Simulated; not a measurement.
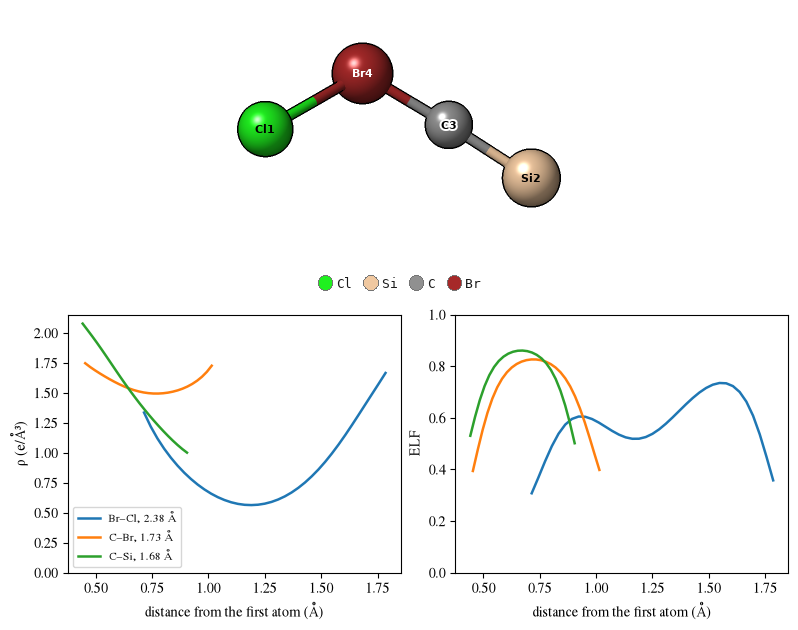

Figure 1: CBrClSi. Total electron density and electron localisation function along straight lines between neighbouring atoms. The curves leave out the atomic cores. The structure is drawn too.

Geometry: PBE0-D4/def2-TZVP.

Computed with an electronic-structure code, RKS PBE0-D4/def2-TZVPP.

**Compare the contacts.**

Br–Cl (2.38 Å): the density is about 0.56 e/Å³ at the midpoint; the ELF peaks at about 0.75 in the valence shell of Cl, 0.8 Å from its nucleus, and is about 0.50 at the midpoint.
C–Br (1.73 Å): ρ at the midpoint is about 1.5 e/Å³; the ELF peaks at about 0.85 between the atoms, as expected for localised, covalent bonding.
C–Si (1.68 Å): ρ is about 1.1 e/Å³ halfway; the ELF peaks at about 0.85 between the atoms; a covalent bond.

The PBE0-D4/def2-TZVPP run behind this (4 atoms in its input) took 4.5 s of wall time on 2 threads of Arm Neoverse V1. The host was shared with other jobs. The program was a development build.
